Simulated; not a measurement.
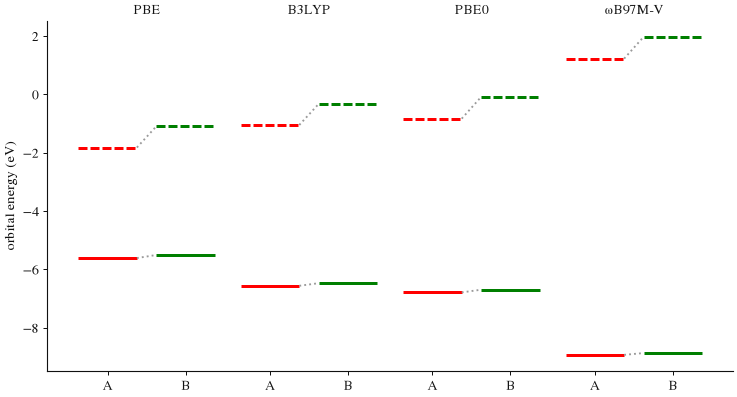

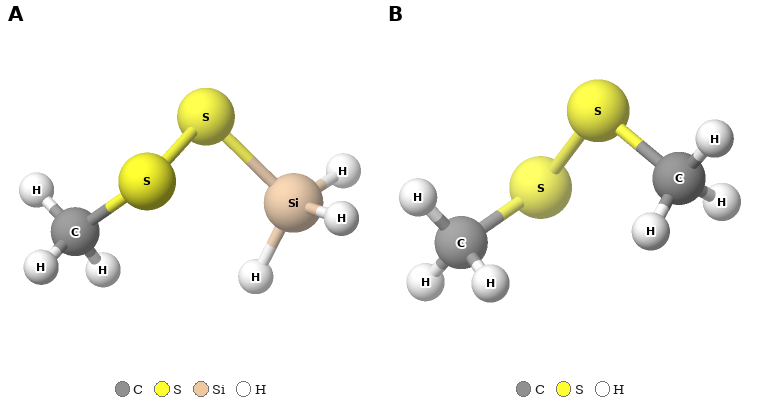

One change: A, CH₆S₂Si (SMILES CSS[SiH3]), becomes B, C₂H₆S₂ (SMILES CSSC). SiH₃ on S is replaced by CH₃. HOMO (solid) and LUMO (dashed) computed in def2-TZVPP at PBE0-D4/def2-TZVP geometries, both minima by their frequencies, gas phase. Empty levels above zero depend strongly on the basis.

Question: What does the change do to HOMO and LUMO?

Answer: PBE: the HOMO rises by 0.11 eV, the LUMO rises by 0.73 eV, and the separation goes from 3.79 to 4.41 eV. B3LYP: the HOMO rises by 0.09 eV, the LUMO rises by 0.73 eV, and the separation goes from 5.51 to 6.15 eV. PBE0: the HOMO rises by 0.09 eV, the LUMO rises by 0.75 eV, and the separation goes from 5.95 to 6.61 eV. ωB97M-V: the HOMO rises by 0.06 eV, the LUMO rises by 0.75 eV, and the separation goes from 10.15 to 10.84 eV.

Question: Do the functionals agree on the effect?

Answer: They agree on the direction for both levels; the HOMO shift lies between 0.06 and 0.11 eV and the LUMO shift between 0.73 and 0.75 eV, while the separations themselves differ by up to 6.4 eV between functionals.

Note: one conformer of each flexible molecule.
